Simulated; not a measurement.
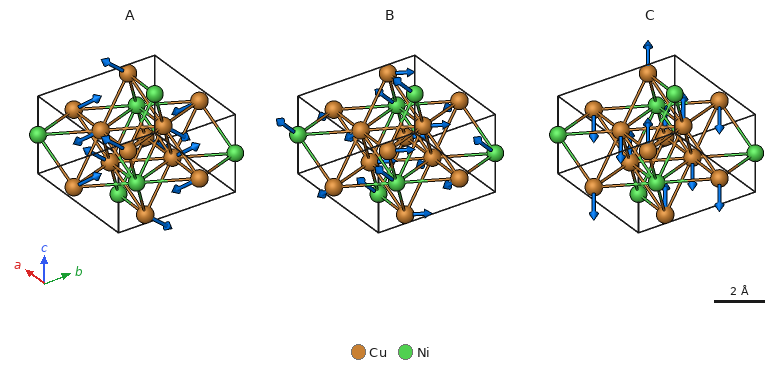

Modes of a crystal of Cu4Ni (a generated structure), space group I4/m (No. 87), at the zone centre (one member of each degenerate set). The blue arrows are the displacements of the atoms (eigenvector over the root of the mass), of arbitrary overall length and sign. The picture is a ball-and-stick view of the conventional cell (2 times the calculation's cell), seen from a free direction. Lengths and directions refer to the drawn axes.

Level of theory: DFT PBE, scalar-relativistic, plane waves, PAW.

The frequencies depend somewhat on the k-mesh and the smearing.

**Which are infrared-active and which Raman-active?**

A is B_g, Raman-active by symmetry (231 cm⁻¹). B is E_u, infrared-active by symmetry (166 cm⁻¹). C is B_u, silent by symmetry (neither infrared- nor Raman-active) (190 cm⁻¹). The crystal has a centre of inversion, so no mode is both. In a metal the free carriers screen the infrared response.
